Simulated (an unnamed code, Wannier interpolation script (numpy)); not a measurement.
**2H ReF2 monolayer: intrinsic spin Hall effect**

How well does 2H ReF2 monolayer turn a charge current into a spin current?

Calculated with the unnamed code; PBE, plane waves, spinors with spin–orbit coupling; Wannier interpolation.

## (1) Starting point

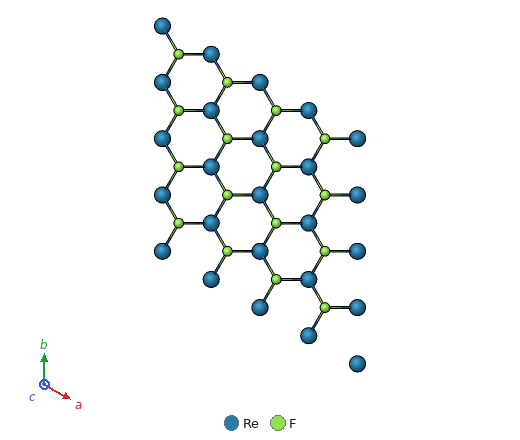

The cell as given, from above (rhenium blue, fluorine green). 4×4×1 cells are drawn. Bonds to atoms that aren't drawn are left out. Some periodic images of atoms are drawn too.

The cell holds 3 atoms: 1 Re and 2 F. Its edges and angles: a = 2.650 Å, b = 2.650 Å, c = 15.690 Å, α = 90.0°, β = 90.0°, γ = 120.0°. own sheet built from covalent radii, 13 A of vacuum; start for a relaxation. Vacuum lies along c.

 

## (2) Coarse relaxation

The built sheet is only a guess, so atoms and in-plane cell are relaxed first, cheaply: no spin–orbit coupling and a coarse mesh. The height of the cell is held.

The input, input.yaml:

```yaml
crystal:
  lattice:
    - [2.64992, 0.0, 0.0]
    - [-1.32496, 2.294898, 0.0]
    - [0.0, 0.0, 15.69]
  atoms:
    - { symbol: Re, position: [0.0, 0.0, 0.5], spin: 2.0 }
    - { symbol: F, position: [0.33333333, 0.66666667, 0.58585023] }
    - { symbol: F, position: [0.33333333, 0.66666667, 0.41414977] }
magnetization:
  spin_polarized: true
kpoints:
  mp_grid: { grid: [7, 7, 1] }
scf:
  occupations: { method: fermi_dirac, width: 0.05 }
  max_iter: 100
hamiltonian:
  xc: pbe
relax:
  adjacent_minimum: "off"
  f_tol: 0.05
  max_steps: 40
  cell: { fix: [c, alpha, beta] }
```

The run is started by

```
> dft run input.yaml --threads 4 --pin off --max-ram 10240MiB --backend cpu --events-out ev --progress --plain --runs-dir out
```

Numbers of over 12 decimals in the logs are rounded to 6 here.

Output:

```text
Engine: dft, aarch64-unknown-linux-gnu
Pseudopotentials: kind: paw
Pseudopotential: Re, paw, valence charge 15, recommended cutoff 420 eV (normal), Re.paw
Pseudopotential: F, paw, valence charge 7, recommended cutoff 420 eV (normal), F.paw
Functional definition: PBE
  parameter kappa = 0.804
  parameter beta = 0.066725
[...]
cell:  # Å, volume = 96.1081 Å³
    - [2.659519, 1.0657189984382875e-18, 0]
    - [-1.329760, 2.303211, 0]
    - [0, 0, 15.69]
  atoms:
    - { symbol: Re, position: [3.7007434429898756e-17, 3.289549685743081e-17, 0.5] }
    - { symbol: F, position: [0.333333, 0.666667, 0.609433] }
    - { symbol: F, position: [0.333333, 0.666667, 0.390567] }
[key lines of the parts left out:]
SCF converged after 8 iterations
Magnetization: 0.0000 μB (14.5000 up, 14.5000 down)
Free energy (F): -12481.171962 eV
Fermi energy:    -0.107600 eV
P = ⅓ Tr σ = 0.0235 GPa (0.235 kbar)
```

Elapsed: 6.7 s, on 4 threads of Arm Neoverse V2, shared host; peak memory 0.36 GiB; 23 s of CPU time.

Step by step:

| step | energy less that of the first step (eV) | largest force component (eV/Å) | pressure (GPa) | volume (Å³) |
| --- | --- | --- | --- | --- |
| 1 | 0.0000 | 7.4055 | 24.02 | 95.42 |
| 2 | -2.0733 | 2.7973 | 6.30 | 98.41 |
| 3 | -2.4838 | 0.1243 | 3.35 | 91.64 |
| 4 | -2.5492 | 0.0171 | 0.38 | 95.48 |
| 5 | -2.5494 | 0.0002 | -0.02 | 96.11 |
| 6* | -2.5507 | 0.0005 | 0.02 | 96.11 |

Relaxation steps marked * repeat the geometry before them on a plane-wave basis chosen anew for their cell, so energy and pressure can jump there.

Forces are held to the 12 operations that the run works with; a distortion that breaks them can't arise in this run.

| cell as run | before | after | change |
| --- | --- | --- | --- |
| a (Å) | 2.650 | 2.660 | +0.4 % |
| b (Å) | 2.650 | 2.660 | +0.4 % |

The atoms that moved most (Å, along periodic axes as changes of fractional coordinates times the final cell, across vacuum about the mean position):

| atom | dx | dy | dz | length |
| --- | --- | --- | --- | --- |
| F2 | 0.000 | 0.000 | 0.370 | 0.370 |
| F3 | 0.000 | 0.000 | -0.370 | 0.370 |

Final coordinates:

```cif
data_structure
_symmetry_space_group_name_H-M 'P 1'
_symmetry_Int_Tables_number 1
_cell_length_a 2.6595
_cell_length_b 2.6595
_cell_length_c 15.6900
_cell_angle_alpha 90.000
_cell_angle_beta 90.000
_cell_angle_gamma 120.000
_cell_volume 96.11
loop_
_atom_site_label
_atom_site_type_symbol
_atom_site_fract_x
_atom_site_fract_y
_atom_site_fract_z
_atom_site_occupancy
Re1 Re 0.00000 0.00000 0.50000 1
F2 F 0.33333 0.66667 0.60943 1
F3 F 0.33333 0.66667 0.39057 1
```

## (3) Relaxation

A finer mesh and a tighter force limit carry the relaxation on; a new start also renews the basis for the changed cell.

input.yaml, the sections that differ from step 2:

```yaml
crystal:
  lattice:
    - [2.6595191214, 0.0, 0.0]
    - [-1.3297595607, 2.303211121, 0.0]
    - [0.0, 0.0, 15.69]
  atoms:
    - { symbol: Re, position: [0.0, 0.0, 0.5], spin: 2.0 }
    - { symbol: F, position: [0.3333333333, 0.6666666667, 0.6094334491] }
    - { symbol: F, position: [0.3333333333, 0.6666666667, 0.3905665509] }
kpoints:
  mp_grid: { grid: [10, 10, 1] }
relax:
  adjacent_minimum: "off"
  f_tol: 0.01
  max_steps: 60
  cell: { fix: [c, alpha, beta] }
# magnetization, scf, hamiltonian: as in step 2
```

Output:

```text
[...]
Crystal: 3 atoms, lattice volume = 96.108 Å³
Basis set: ecut = 420 eV, 1943 PW (Γ), exchange–correlation on 36×36×216 points (8 copies of the dense FFT grid, shifted against one another)
Bands: 20, of which v1, the nominal top of the filled ones, is band 15 counted from 1 (14 counted from 0)
Symmetry: 12 space group operations
[...]
P = ⅓ Tr σ = 0.0023 GPa (0.023 kbar)
--- Relaxed structure (3 steps of the walk, 2 accepted, 1 SCFs on fresh bases) ---
[...]
cell:  # Å, volume = 96.5232 Å³
    - [2.665257, 0.0, 0.0]
    - [-1.332629, 2.308180, 0.0]
    - [0.0, 0.0, 15.69]
  atoms:
    - { symbol: Re, position: [0, -2.8783559898885975e-17, 0.5] }
    - { symbol: F, position: [0.333333, 0.666667, 0.609039] }
    - { symbol: F, position: [0.333333, 0.666667, 0.390961] }
[key lines of the parts left out:]
SCF converged after 5 iterations
Magnetization: -0.0000 μB (14.5000 up, 14.5000 down)
Free energy (F): -12481.114500 eV
Fermi energy:    -0.065637 eV
```

It took 6.3 s on 4 threads; peak memory 0.4 GiB; 23 s of CPU time.

The steps of the relaxation:

| step | energy less that of the first step (eV) | largest force component (eV/Å) | pressure (GPa) | volume (Å³) |
| --- | --- | --- | --- | --- |
| 1 | 0.0000 | 0.0735 | 0.09 | 96.11 |
| 2 | 0.0016 | 0.0687 | -0.14 | 96.98 |
| 3 | -0.0002 | 0.0018 | -0.01 | 96.52 |
| 4* | -0.0009 | 0.0017 | 0.00 | 96.52 |

Relaxation steps marked * repeat the geometry before them on a plane-wave basis chosen anew for their cell, so energy and pressure can jump there. Relaxation step 2 was tried and not accepted.

The run keeps the 12 symmetry operations that it works with, so distortions that break them were not tested.

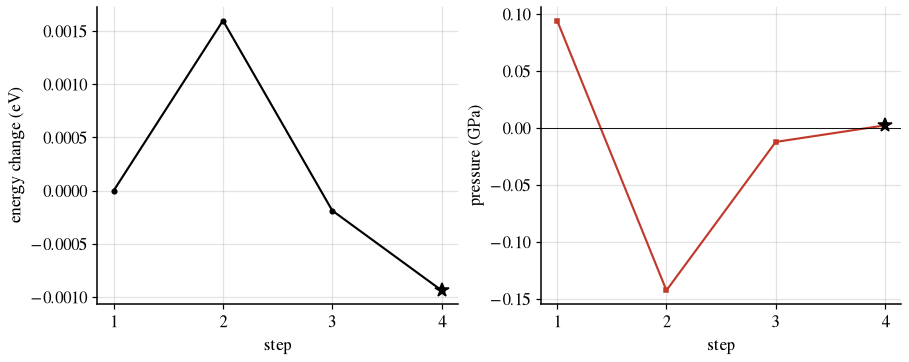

Energy and pressure along the relaxation. Stars mark steps on a basis chosen anew.

| cell as run | before | after | change |
| --- | --- | --- | --- |
| a (Å) | 2.660 | 2.665 | +0.2 % |
| b (Å) | 2.660 | 2.665 | +0.2 % |

Final coordinates:

```xyz
3
Lattice="2.6653 0.0000 0.0000 -1.3326 2.3082 0.0000 0.0000 0.0000 15.6900" Properties=species:S:1:pos:R:3
Re    0.0000    0.0000    7.8450
F     0.0000    1.5388    9.5558
F     0.0000    1.5388    6.1342
```

The relaxations use PAW potentials, the runs below norm-conserving ones.

## (4) SCF on spinors

Anomalous and spin Hall currents need spin–orbit coupling here, so the states are spinors from the start. The run fixes the density and the energy scale for the windows of the Wannier step. With the coupling on, the direction of the moments lowers the symmetry and decides which components may be finite. A path through the zone is solved too, as a test for the model.

Starting order: parallel moments, majority spin along (0.00, 0.00, 1.00).

The input, input.yaml:

```yaml
crystal:
  lattice:
    - [2.6652572169, 0.0, 0.0]
    - [-1.3326286084, 2.3081804574, 0.0]
    - [0.0, 0.0, 15.69]
  atoms:
    - { symbol: Re, position: [0.0, 0.0, 0.5], spin: 2.0, spin_axis: [0.0, 0.0, 1.0] }
    - { symbol: F, position: [0.3333333333, 0.6666666667, 0.609038808] }
    - { symbol: F, position: [0.3333333333, 0.6666666667, 0.390961192] }
kpoints:
  mp_grid: { grid: [9, 9, 1] }
  band_path:
    path:
      - [0.0, 0.0, 0.0]
      - [0.5, 0.0, 0.0]
      - [0.3333333333, 0.3333333333, 0.0]
      - [0.0, 0.0, 0.0]
    npoints: 15
scf:
  occupations: { method: fermi_dirac, width: 0.05 }
  n_extra_bands: 9
  max_iter: 120
hamiltonian:
  xc: pbe
  pseudopotentials: { kind: nc_fr }
magnetization:
  noncollinear: true
  spin_orbit: true
basis:
  ecutwfc: 910.0
output:
  write_bands: true
  eigenvalues: true
checkpoint:
  write: ck
```

Output:

```text
Warning: basis.ecutwfc = 910 eV is below the records' recommended 1142.878222 eV, and the density's cutoff is lower with it unless basis.ecutrho_ratio is high enough to keep the records' density cutoff: compare with a run at a higher cutoff
[...]
Crystal: 3 atoms, lattice volume = 96.523 Å³
Basis set: ecut = 910 eV, 6065 PW (Γ)
Bands: 38, of which v1, the nominal top of the filled ones, is band 29 counted from 1 (28 counted from 0)
Symmetry: 6 space group operations + 6 with time reversal
[...]
k-points: 19 of 81 (time reversal used)
Projection manifold: j_resolved (fully-relativistic pseudo-atomic orbitals)
[...]
Starting moments: Σ|m| = 2 μB on 1 of 3 sites
[...]
SCF iter   1: F=—  HF=-3706.050856 eV  |F-HF|=—  |Δ(HF+E_count)|=         —  Δρ=7.13e-2  dr2=5.17e0  dr2_m=9.56e-1  ethr=3.10e-3  |M|=8.28e-1 ∫|m|=8.29e-1 μB  |m|>n=1.7e-1 m-floor=1.7e-1 τ_xc=0.0e0 mc-row=1.7e-1  β_m=0.30  ⟨swp⟩=16.3  Hψ=5717  notcnv=0  defer=12
[...]
SCF iter   7: F=—  HF=-3705.068275 eV  |F-HF|=—  |Δ(HF+E_count)|=   6.81e-3  Δρ=1.11e-2  dr2=6.87e-5  dr2_m=2.73e-2  ethr=3.13e-6  |M|=6.79e-1 ∫|m|=6.80e-1 μB  |m|>n=4.7e-2 m-floor=7.6e-2 τ_xc=1.6e-3 mc-row=7.6e-2 uncertified=20621  β_m=0.30  ⟨swp⟩=2.6  Hψ=1256  notcnv=0  defer=34
[...]
spin-set hold released at iteration 7 (site moments contracting): the magnetisation degrees of freedom join the quasi-Newton model from the next iteration; the mixer history was flushed
SCF iter   8: F=—  HF=-3705.072871 eV  |F-HF|=—  |Δ(HF+E_count)|=   4.60e-3  Δρ=8.77e-3  dr2=3.52e-5  dr2_m=1.70e-2  ethr=2.37e-7  |M|=6.46e-1 ∫|m|=6.47e-1 μB  |m|>n=4.6e-2 m-floor=4.7e-2 τ_xc=1.4e-3 mc-row=4.7e-2 uncertified=21486  β_m=0.59  ⟨swp⟩=2.8  Hψ=1390  notcnv=0  defer=34
[...]
SCF iter  24: F=-3705.087438 eV  HF=-3705.087438 eV  |F-HF|=1.64e-11  |Δ(HF+E_count)|=  2.46e-10  Δρ=2.05e-7  dr2=1.80e-11  dr2_m=1.46e-11  ethr=1.00e-12  |M|=2.93e-4 ∫|m|=2.94e-4 μB  |m|>n=1.6e-2 m-floor=1.6e-2 τ_xc=4.0e-9 mc-row=1.6e-2  ⟨swp⟩=4.9  Hψ=2587  notcnv=0
[...]
SCF 1 converged in 24 iterations: F = -3705.087438 eV  dr2 = 1.80e-11
NSCF: frozen V_eff on 46 k-points
SCF converged after 24 iterations
Magnetization: |M| = 0.0003 μB,  M = (+0.0000, +0.0000, -0.0003) μB
Absolute magnetization: 0.0003 μB (∫|m|)
  site 0: m = (-0.0000, +0.0000, -0.0002) μB, |m| = 0.0002 μB  (R = 0.95 Å)
  site 1: m = (-0.0000, +0.0000, -0.0000) μB, |m| = 0.0000 μB  (R = 0.95 Å)
  site 2: m = (+0.0000, -0.0000, -0.0000) μB, |m| = 0.0000 μB  (R = 0.95 Å)
Free energy (F): -3705.087438 eV
[...]
Internal energy: -3705.053910 eV  (E = F + TS)
E sigma→0 (E₀):  -3705.070674 eV
Entropy (-TS):   -0.033528 eV (-11.176 meV/atom)
Fermi energy:    0.051844 eV
[...]
--- Band table (eV; the first three rows and the last of 19) ---
  k-point 0: bands = [... 25 lower, -4.0055, -1.7945, -1.7944, -1.1629, -1.1628, 0.9454, 0.9454, 1.5819, ... 5 higher]
  k-point 1: bands = [... 25 lower, -4.1350, -1.8892, -1.8891, -0.9781, -0.9780, 0.8782, 0.8783, 1.5650, ... 5 higher]
  k-point 2: bands = [... 25 lower, -4.0709, -1.8238, -1.8237, 0.0860, 0.0861, 0.3489, 0.3491, 1.4976, ... 5 higher]
  k-point 18: bands = [... 25 lower, -2.2115, -0.6739, -0.5753, -0.2051, -0.0659, 0.4725, 1.0936, 1.3006, ... 5 higher]
```

It took 52 s on 4 threads; peak memory 1.2 GiB.

Read from the output:

| Quantity | Value |
| --- | --- |
| Fermi energy | 0.05184 eV |
| magnetization | 0 μB |

Spin moment about the atom, smooth weight 0.5 Å wide by atom:

| atom | x (μB) | y (μB) | z (μB) | size |
| --- | --- | --- | --- | --- |
| Re1 | 0.0000 | 0.0000 | -0.0002 | 0.0002 |
| F2 | 0.0000 | 0.0000 | 0.0000 | 0.0000 |
| F3 | 0.0000 | 0.0000 | 0.0000 | 0.0000 |

The moments are lost.

The cutoff lies under the one recommended for these potentials, to save time; total energies need not be converged at it.

## (5) Topological invariants

The run restarts from the converged density, follows the filled states over planes of the zone, and reads parities where the symmetry of the state allows it.

input.yaml, the sections that differ from step 4:

```yaml
kpoints:
  mp_grid: { grid: [9, 9, 1] }
checkpoint:
  read: ck
output:
  topological_invariants: true
# crystal, scf, hamiltonian, magnetization, basis: as in step 4
```

Output:

```text
[...]
Crystal: 3 atoms, lattice volume = 96.523 Å³
Basis set: ecut = 910 eV, 6065 PW (Γ)
Bands: 38, of which v1, the nominal top of the filled ones, is band 29 counted from 1 (28 counted from 0)
Symmetry: 6 space group operations + 6 with time reversal
[...]
k-points: 19 of 81 (time reversal used)
[...]
smallest direct gap kept (no minimum is searched for): 1.10e-5 eV, known to 1.5e-3 eV, at k = (0.4085, 0.5915, 0.0000) in reciprocal vectors
  plane       C
  k3 = 0      –   in a cell that reaches it, or an image of one, bands 29 and 30 are not found separated: smallest gap kept 1.10e-5 eV, known to 1.5e-3 eV, at k = (0.4085, 0.5915, 0.0000) in reciprocal vectors
[key lines of the parts left out:]
Converged-ψ floor refinement (derivative, response, wavefunction or occupation consumer): ⟨swp⟩=10.3  Hψ=2847  notcnv=0
SCF converged after 3 iterations
Magnetization: |M| = 0.0003 μB,  M = (+0.0000, +0.0000, -0.0003) μB
Free energy (F): -3705.087438 eV
Fermi energy:    0.051842 eV
```

The job ended after 46 s (4 threads; peak memory 1.1 GiB; 2.9 min of CPU time).

Planes of the zone:

| normal | place | result |
| --- | --- | --- |
| b3 | centre | bands touch or are unresolved |

With an odd number of electrons, Kramers partners tie the last filled band to the next, so the system conducts and no index is defined.

[end of part 1 of 2]

[Logs and program files are shortened in this print: banners, set-up blocks, solver, clock and traceback lines can be left out without a mark of their own.]

[Logs are printed without paths, hosts, clocks, repeated set-up lines and the standing remarks that a program may print on its own settings, such as how far it seeks lower states.]

[Hosts, paths, dates, database ids (printed as entryN), source tags and the programs' standing remarks are cut or masked in the printed files.]

[Where a cell is said to come from a database of computed structures, the database is the Materials Project.]

[Lattice constants of own cells that a recipe calls measured were typed without a cited source.]
